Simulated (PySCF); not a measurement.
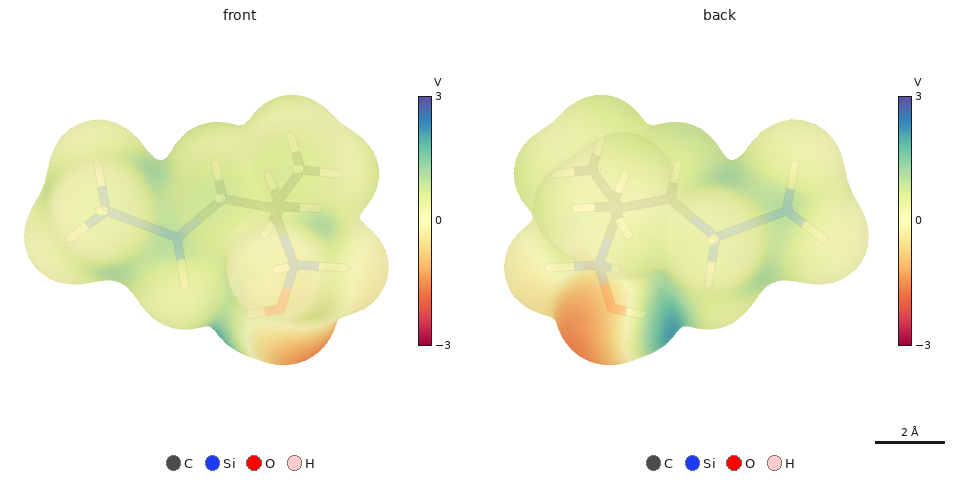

The picture shows: C4H16OSi3 (SMILES CC(C)(C[SiH2][SiH3])[SiH2]O). The electrostatic potential painted on the density surface at 0.002 e/bohr³, seen from the front and from behind; the colour scale runs from red (negative) to blue (positive).

Geometry: GFN2-xTB.

The calculation used PBE0/pcSseg-1, SCF density, gas phase, non-relativistic (PySCF).

```xyz
24

C    -0.2455   -0.7265   -2.0104
C    -0.7818   -0.7257   -0.5790
C    -1.3067   -2.1327   -0.2672
C     0.3612   -0.4345    0.4072
Si    1.3465    1.1897    0.2657
Si    3.0110    1.2185    1.8664
Si   -2.2388    0.5132   -0.4214
O    -1.9800    1.9156   -1.1965
H     0.6140   -1.3921   -2.1004
H     0.0628    0.2704   -2.3167
H    -1.0128   -1.0673   -2.7028
H    -1.6859   -2.1877    0.7516
H    -2.1165   -2.4015   -0.9422
H    -0.5144   -2.8744   -0.3764
H     1.0836   -1.2572    0.3369
H    -0.0427   -0.4871    1.4235
H     1.8888    1.3550   -1.0932
H     0.4221    2.3329    0.4342
H     3.8278    2.4313    1.7823
H     3.9397    0.0898    1.7488
H     2.4829    1.1696    3.2333
H    -3.4131    0.0342   -1.1384
H    -2.5020    0.7338    1.0054
H    -1.2119    2.4523   -1.0174
```

**Describe the electrostatic potential map.**

The most negative region (about −1.5 V) lies over O8, the most positive (about +2.0 V) over H24. O8 is a likely acceptor of a hydrogen bond.

**What dipole moment does the calculation give?**

Its dipole moment is 1.58 D.

Run time: the PBE0/pcSseg-1 NMR shielding run behind this (24 atoms in its input) took 1.9 min on one thread of Arm Neoverse N1, with a peak memory of 1.1 GiB. The host was shared with other jobs.
